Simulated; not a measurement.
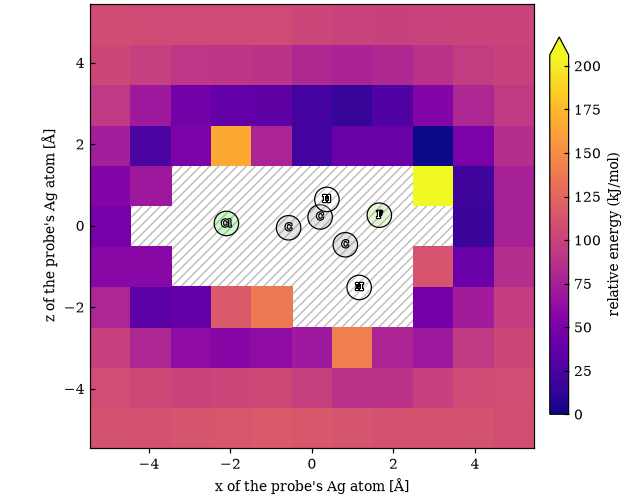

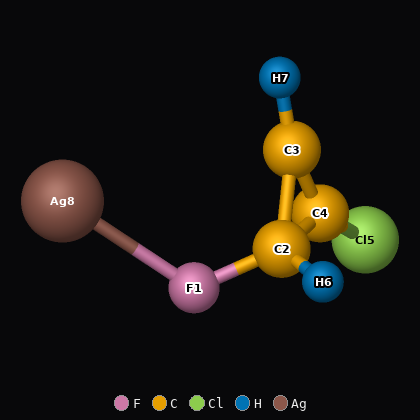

Energy landscape of C₃H₂ClF (SMILES FC1C=C1Cl) with the probe Ag+. 
- The probe is moved over the plane through the molecule's long axis and the normal of its main plane.
- The first coordinate is: x of the probe's Ag atom; the second: z of the probe's Ag atom.
- Nothing is relaxed (molecule and probe rigid).
- Grid: 11 × 11 points. At 23 points there is no value (left out of the scan, as a rule where atoms come close).
- Points are written as (first, second).
- Energies are in kJ/mol, from the lowest grid point.
- Energies and slopes of some neighbouring points disagree (a jump in structure or state, or too coarse a mesh).
- Theory: RKS r2SCAN-D4/def2-SVP.

Drawn: one coloured cell a grid point, labelled circles for the molecule's atoms, projected on the plane, one colour for all values above the top of the scale, hatched blanks where no value was computed. The second picture is the structure at the lowest point.

Question: Describe this landscape.

Answer: The lowest grid point is at (2.97 Å, 1.98 Å) [nearest 1 F at 2.31 Å]. The highest grid point, (2.97 Å, 0.99 Å) [nearest 1 F at 1.71 Å], lies 206 kJ/mol above the lowest.

The input of one point:

```yaml
crystal:
  periodic: [false, false, false]
  atoms:
    - { symbol: F, position_ang: [1.653101, -0.807469, 0.255947] }
    - { symbol: C, position_ang: [0.818698, 0.016866, -0.469474] }
    - { symbol: C, position_ang: [0.200195, 1.187744, 0.213013] }
    - { symbol: C, position_ang: [-0.573097, 0.163639, -0.052636] }
    - { symbol: Cl, position_ang: [-2.098896, -0.56078, 0.05315] }
    - { symbol: H, position_ang: [1.158424, 0.029543, -1.516528] }
    - { symbol: H, position_ang: [0.366443, 2.173403, 0.64358] }
    - { symbol: Ag, position_ang: [2.97, 0.0, 1.98] }
total_charge: 1
basis:
  gaussian: { orbitals: def2-SVP }
hamiltonian:
  xc: r2scan
  dispersion: d4
output:
  forces: true
```

Each point was launched as `dft run input.yaml --threads 1 --pin off --max-ram 2560MiB --backend cpu --events-out ev --progress --plain --runs-dir out`. Time for the 98 points that were run: 41 min on 1 thread of Arm Neoverse N1, on a shared host.
